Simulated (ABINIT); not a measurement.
**Phonons q calculation of Al₂Cl (part 1 of 2)**

- system: Al₂Cl (3 atoms in the cell)
- method: Kohn-Sham DFT of a periodic cell, RPBE, PseudoDojo NC SR PBE v0.4 stringent, no spin polarisation (ABINIT 10.8.3)

The structure was made by swapping elements on the sites of another compound; it need not be a known phase.

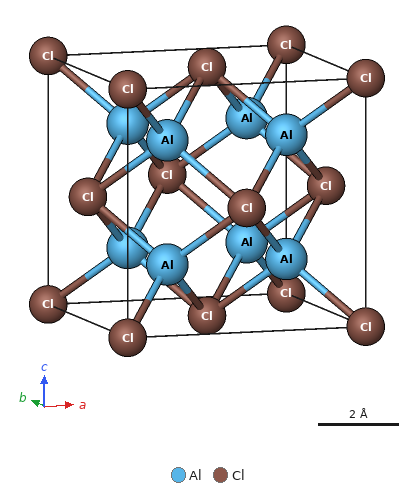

Fig. 1: The structure (ball-and-stick view of the cell 4 times as large as that of the calculation, set on its symmetry axes, seen slightly off an axis). An atom can appear more than once, as a periodic image. Near neighbours in the periodic cell (some may lie outside the picture): Al has 4 Cl at 2.74 Å; Cl has 8 Al at 2.74 Å.

Input file
```
# Datasets
ndtset 2

# Pseudopotentials
pp_dirpath "./"
pseudos "Al.upf, Cl.upf"

# Structure
acell 8.4414857533 8.4414857533 8.4414857533
rprim
     0.0000000000     0.7071067812     0.7071067812
     0.7071067812     0.0000000000     0.7071067812
     0.7071067812     0.7071067812     0.0000000000
ntypat 2
znucl 13 17
natom 3
typat 1 1 2
xred
            1/4            1/4            1/4
            3/4            3/4            3/4
            0.0            0.0            0.0

# Plane-wave basis
ecut 25.0

# k points
ngkpt 4 4 4
nshiftk 4
shiftk
     0.5000000000     0.5000000000     0.5000000000
     0.5000000000     0.0000000000     0.0000000000
     0.0000000000     0.5000000000     0.0000000000
     0.0000000000     0.0000000000     0.5000000000

# Exchange and correlation
ixc 15

# Bands and occupations
nband 15
occopt 3
tsmear 0.00183747

# SCF cycle
nstep 80

# Output
prteig 0
prtebands 0
prtwf 0
prtden 0
prtpot 0

# Dataset 1: ground state
kptopt1 1
tolvrs1 1.0e-15
prtwf1 1
tolwfr1 1.0e-14
nbdbuf1 4
nline1 6

# Dataset 2: atomic displacements at q = 0.5 0.0 0.5
rfphon2 1
rfatpol2 1 3
rfdir2 1 1 1
getwfk2 1
kptopt2 3
nqpt2 1
qpt2 1/2 0.0 1/2
tolvrs2 1.0e-6
```

Run on 1 thread of Arm Neoverse V2, 24 GiB of memory available, shared host.

Launch command:
```bash
abinit run.abi > log 2>&1
```

The program's output
```
.Version 10.8.3 of ABINIT
 DATASET    1 : space group Fm -3 m (#225); Bravais cF (face-center cubic)
================================================================================
 Values of the parameters that define the memory need for DATASET  1.
     intxc =       0    ionmov =       0      iscf =       7    lmnmax =       6
     lnmax =       6     mgfft =      40  mpssoang =       3    mqgrid =    3001
     natom =       3  nloc_mem =       1    nspden =       1   nspinor =       1
    nsppol =       1      nsym =      48    n1xccc =    2501    ntypat =       2
    occopt =       3   xclevel =       2
       mpw =        2559          nfft =       64000          nkpt =          10
================================================================================
================================================================================

 DATASET    2 : space group Fm -3 m (#225); Bravais cF (face-center cubic)
================================================================================
 Values of the parameters that define the memory need for DATASET  2 (RF).
     intxc =       0      iscf =       7    lmnmax =       6     lnmax =       6
     mgfft =      40  mpssoang =       3    mqgrid =    3001     natom =       3
  nloc_mem =       1    nspden =       1   nspinor =       1    nsppol =       1
      nsym =      48    n1xccc =    2501    ntypat =       2    occopt =       3
   xclevel =       2
      nfft =       64000          nkpt =         256
================================================================================
================================================================================

--------------------------------------------------------------------------------
------------- Echo of variables that govern the present computation ------------
--------------------------------------------------------------------------------
 -outvars: echo values of preprocessed input variables --------
            acell      8.4414857533E+00  8.4414857533E+00  8.4414857533E+00 Bohr
              amu      2.69815390E+01  3.54527000E+01
             ecut      2.50000000E+01 Hartree
           getwfk1          0
           getwfk2          1
              ixc          15
           jdtset        1    2
                       outvar_i_n : Printing only first  50 k-points.
           kptopt1          1
           kptopt2          3
         kptrlatt        4   -4    4     -4    4    4     -4   -4    4
          kptrlen      4.77522546E+01
            natom           3
            nband1         15
            nband2         15
           nbdbuf1          4
           nbdbuf2          2
           ndtset           2
            ngfft          40      40      40
             nkpt1         10
             nkpt2        256
            nline1          6
            nline2          4
             nqpt1          0
             nqpt2          1
            nstep          80
             nsym          48
           ntypat           2
                       prtocc : prtvol=0, do not print more k-points.
           occopt           3
        optdriver1          0
        optdriver2          1
           prtden           0
        prtebands           0
           prteig           0
            prtwf1          1
            prtwf2          0
              qpt1     0.00000000E+00  0.00000000E+00  0.00000000E+00
              qpt2     5.00000000E-01  0.00000000E+00  5.00000000E-01
           rfphon1          0
           rfphon2          1
            rprim      0.0000000000E+00  7.0710678120E-01  7.0710678120E-01
                       7.0710678120E-01  0.0000000000E+00  7.0710678120E-01
                       7.0710678120E-01  7.0710678120E-01  0.0000000000E+00
           shiftk      5.00000000E-01  5.00000000E-01  5.00000000E-01
          spgroup         225
           tolvrs1     1.00000000E-15
           tolvrs2     1.00000000E-06
           tolwfr1     1.00000000E-14
           tolwfr2     0.00000000E+00
           tsmear      1.83747000E-03 Hartree
            typat      1  1  2
                       outvars : Printing only first  50 k-points.
           xangst      1.5793378040E+00  1.5793378040E+00  1.5793378040E+00
                       4.7380134119E+00  4.7380134119E+00  4.7380134119E+00
                       0.0000000000E+00  0.0000000000E+00  0.0000000000E+00
            xcart      2.9845159098E+00  2.9845159098E+00  2.9845159098E+00
                       8.9535477293E+00  8.9535477293E+00  8.9535477293E+00
                       0.0000000000E+00  0.0000000000E+00  0.0000000000E+00
             xred      2.5000000000E-01  2.5000000000E-01  2.5000000000E-01
                       7.5000000000E-01  7.5000000000E-01  7.5000000000E-01
                       0.0000000000E+00  0.0000000000E+00  0.0000000000E+00
            znucl       13.00000   17.00000

================================================================================

 chkinp: Checking input parameters for consistency, jdtset=   1.

 chkinp: Checking input parameters for consistency, jdtset=   2.

================================================================================
== DATASET  1 ==================================================================

--- !DatasetInfo
iteration_state: {dtset: 1, }
dimensions: {natom: 3, nkpt: 10, mband: 15, nsppol: 1, nspinor: 1, nspden: 1, mpw: 2559, }
cutoff_energies: {ecut:  25.0, pawecutdg:  -1.0, }
electrons: {nelect:   1.30000000E+01, charge:   0.00000000E+00, occopt:   3.00000000E+00, tsmear:   1.83747000E-03, }
meta: {optdriver: 0, ionmov: 0, optcell: 0, iscf: 7, paral_kgb: 0, }
...

 Exchange-correlation functional for the present dataset will be:
  GGA: RPBE functional - ixc=15
  Hammer, L. B. Hansen, and J. K. Norskov, PRB 59, 7413 (1999)

 Real(R)+Recip(G) space primitive vectors, cartesian coordinates (Bohr,Bohr^-1):
 R(1)=  0.0000000  5.9690318  5.9690318  G(1)= -0.0837657  0.0837657  0.0837657
 R(2)=  5.9690318  0.0000000  5.9690318  G(2)=  0.0837657 -0.0837657  0.0837657
 R(3)=  5.9690318  5.9690318  0.0000000  G(3)=  0.0837657  0.0837657 -0.0837657
 Unit cell volume ucvol=  4.2534534E+02 bohr^3
 Angles (23,13,12)=  6.00000000E+01  6.00000000E+01  6.00000000E+01 degrees

 getcut: wavevector=  0.0000  0.0000  0.0000  ngfft=  40  40  40
         ecut(hartree)=     25.000   => boxcut(ratio)=   2.10526

--- Pseudopotential description ------------------------------------------------
- pspini: atom type   1  psp file is ./Al.upf
  13.00000   3.00000  171031                  znucl, zion, pspdat
12 -101130 2 -1 1876                          pspcod,pspxc,lmax,lloc,mmax
     nproj     2     2     2

- pspini: atom type   2  psp file is ./Cl.upf
  17.00000   7.00000  171031                  znucl, zion, pspdat
12 -101130 2 -1 1028                          pspcod,pspxc,lmax,lloc,mmax
     nproj     2     2     2

   2.24777489E+02                                ecore*ucvol(ha*bohr**3)
--------------------------------------------------------------------------------

================================================================================

--- !BeginCycle
iteration_state: {dtset: 1, }
solver: {iscf: 7, nstep: 80, nline: 6, wfoptalg: 0, }
tolerances: {tolwfr: 1.00E-14, tolvrs: 1.00E-15, }
...

     iter   Etot(hartree)      deltaE(h)  residm     vres2
 ETOT  1  -20.955886680007    -2.096E+01 6.733E-03 2.405E+01
 ETOT  2  -20.967759634805    -1.187E-02 1.525E-07 4.553E+00
 ETOT  3  -20.968847590515    -1.088E-03 2.370E-05 4.067E-01
 ETOT  4  -20.968912387505    -6.480E-05 1.874E-06 3.542E-03
 ETOT  5  -20.968913054691    -6.672E-07 1.988E-08 4.796E-04
 ETOT  6  -20.968913124587    -6.990E-08 2.867E-09 1.979E-05
 ETOT  7  -20.968913128570    -3.983E-09 8.803E-11 2.456E-08
 ETOT  8  -20.968913128574    -3.492E-12 5.829E-14 1.342E-10
 ETOT  9  -20.968913128574    -2.451E-13 7.506E-15 2.154E-11
 ETOT 10  -20.968913128574     2.025E-13 7.948E-15 1.091E-12
 ETOT 11  -20.968913128574    -2.416E-13 8.069E-15 2.074E-14
 ETOT 12  -20.968913128573     7.532E-13 8.085E-15 1.679E-16

 At SCF step   12  max residual=  8.08E-15 < tolwfr=  1.00E-14 AND vres2   =  1.68E-16 < tolvrs=  1.00E-15 =>converged.

 Cartesian components of stress tensor (hartree/bohr^3)
  sigma(1 1)= -3.70675102E-04  sigma(3 2)=  0.00000000E+00
  sigma(2 2)= -3.70675102E-04  sigma(3 1)=  0.00000000E+00
  sigma(3 3)= -3.70675102E-04  sigma(2 1)=  0.00000000E+00

--- !ResultsGS
iteration_state: {dtset: 1, }
comment   : Summary of ground state results
lattice_vectors:
- [  0.0000000,   5.9690318,   5.9690318, ]
- [  5.9690318,   0.0000000,   5.9690318, ]
- [  5.9690318,   5.9690318,   0.0000000, ]
lattice_lengths: [   8.44149,    8.44149,    8.44149, ]
lattice_angles: [ 60.000,  60.000,  60.000, ] # degrees, (23, 13, 12)
lattice_volume:   4.2534534E+02
convergence: {deltae:  7.532E-13, res2:  1.679E-16, residm:  8.085E-15, diffor: null, }
etotal    :  -2.09689131E+01
entropy   :   0.00000000E+00
fermie    :   1.86461771E-01
cartesian_stress_tensor: # hartree/bohr^3
- [ -3.70675102E-04,   0.00000000E+00,   0.00000000E+00, ]
- [  0.00000000E+00,  -3.70675102E-04,   0.00000000E+00, ]
- [  0.00000000E+00,   0.00000000E+00,  -3.70675102E-04, ]
pressure_GPa:   1.0906E+01
xred      :
- [  2.5000E-01,   2.5000E-01,   2.5000E-01, Al]
- [  7.5000E-01,   7.5000E-01,   7.5000E-01, Al]
- [  0.0000E+00,   0.0000E+00,   0.0000E+00, Cl]
cartesian_forces: # hartree/bohr
- [  2.64317876E-31,  -2.05580570E-31,   1.46843264E-31, ]
- [ -4.40529793E-31,   1.46843264E-31,   1.46843264E-31, ]
- [  1.76211917E-31,   5.87373057E-32,  -2.93686529E-31, ]
force_length_stats: {min:   3.47494587E-31, max:   4.87024011E-31, mean:   4.00051792E-31, }
...

 Integrated electronic density in atomic spheres:
 ------------------------------------------------
 Atom  Sphere_radius  Integrated_density
    1        2.00000          0.83536395
    2        2.00000          0.83536395
    3        2.00000          5.09711421
================================================================================

 ----iterations are completed or convergence reached----

 Mean square residual over all n,k,spin=   16.741E-16; max=  80.846E-16
 reduced coordinates (array xred) for    3 atoms
       0.250000000000      0.250000000000      0.250000000000
       0.750000000000      0.750000000000      0.750000000000
       0.000000000000      0.000000000000      0.000000000000
 rms dE/dt=  1.9203E-30; max dE/dt=  3.1554E-30; dE/dt below (all hartree)
    1      -0.000000000000     -0.000000000000      0.000000000000
    2      -0.000000000000      0.000000000000      0.000000000000
    3       0.000000000000      0.000000000000      0.000000000000

 cartesian coordinates (angstrom) at end:
    1      1.57933780396200     1.57933780396200     1.57933780396200
    2      4.73801341188599     4.73801341188599     4.73801341188599
    3      0.00000000000000     0.00000000000000     0.00000000000000

 cartesian forces (hartree/bohr) at end:
    1      0.00000000000000    -0.00000000000000     0.00000000000000
    2     -0.00000000000000     0.00000000000000     0.00000000000000
    3      0.00000000000000     0.00000000000000    -0.00000000000000
 frms,max,avg= 2.3372233E-31 4.4052979E-31   0.000E+00  0.000E+00  0.000E+00 h/b

 cartesian forces (eV/Angstrom) at end:
    1      0.00000000000000    -0.00000000000000     0.00000000000000
    2     -0.00000000000000     0.00000000000000     0.00000000000000
    3      0.00000000000000     0.00000000000000    -0.00000000000000
 frms,max,avg= 1.2018485E-29 2.2652953E-29   0.000E+00  0.000E+00  0.000E+00 e/A
 length scales=  8.441485753300  8.441485753300  8.441485753300 bohr
              =  4.467041883778  4.467041883778  4.467041883778 angstroms
 Fermi (or HOMO) energy (hartree) =   0.18646   Average Vxc (hartree)=  -0.33725
 Eigenvalues (hartree) for nkpt=  10  k points:
 kpt#   1, nband= 15, wtk=  0.09375, kpt= -0.1250 -0.2500  0.0000 (reduced coord)
  -0.45387   -0.08432   -0.03270   -0.03189    0.05001    0.13428    0.21094    0.21488
   0.26101    0.32603    0.35081    0.39641    0.45109    0.47496    0.51067
      occupation numbers for kpt#   1
   2.00000    2.00000    2.00000    2.00000    2.00000    2.00000    0.00000    0.00000
   0.00000    0.00000    0.00000    0.00000    0.00000    0.00000    0.00000
 prteigrs : prtvol=0 or 1, do not print more k-points.
```

Timing: the ABINIT run behind this needed 11 min on one thread of Arm Neoverse V2. The machine was shared with other jobs.
